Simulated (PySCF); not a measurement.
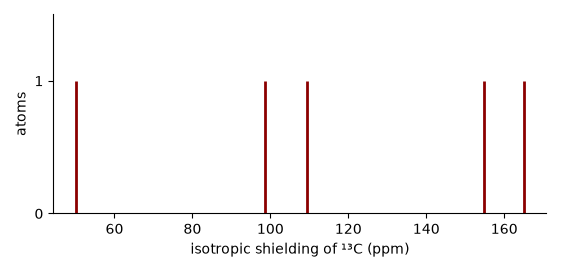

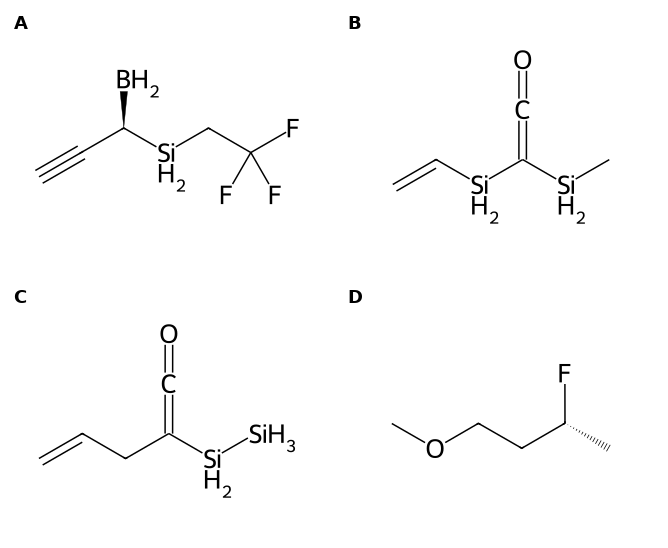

The sticks are computed shieldings of one of the molecules, for one fixed geometry (GFN2-xTB) with near-equal lines merged to their mean. Low shielding means a high chemical shift. Method: GIAO PBE0/pcSseg-1 NMR shielding, non-relativistic, gas phase (PySCF 2.14.0).

**Which molecule gives this pattern?**

A, `B[C@H](C#C)[SiH2]CC(F)(F)F`. Its 5 C atoms give lines at 50.0, 98.6, 109.5, 154.8, 165.1 ppm.

The geometry is semi-empirical. Around B, Si such bond lengths and angles can be off by a tenth of an ångström or more and by several degrees, and values that hang on the shape move with them.

Time and hardware: 4 timed runs behind this (PBE0/pcSseg-1 NMR shielding; inputs of 18 atoms) needed 49 to 81 s of wall time each, on one thread of Arm Neoverse N1. The hosts were shared with other jobs.
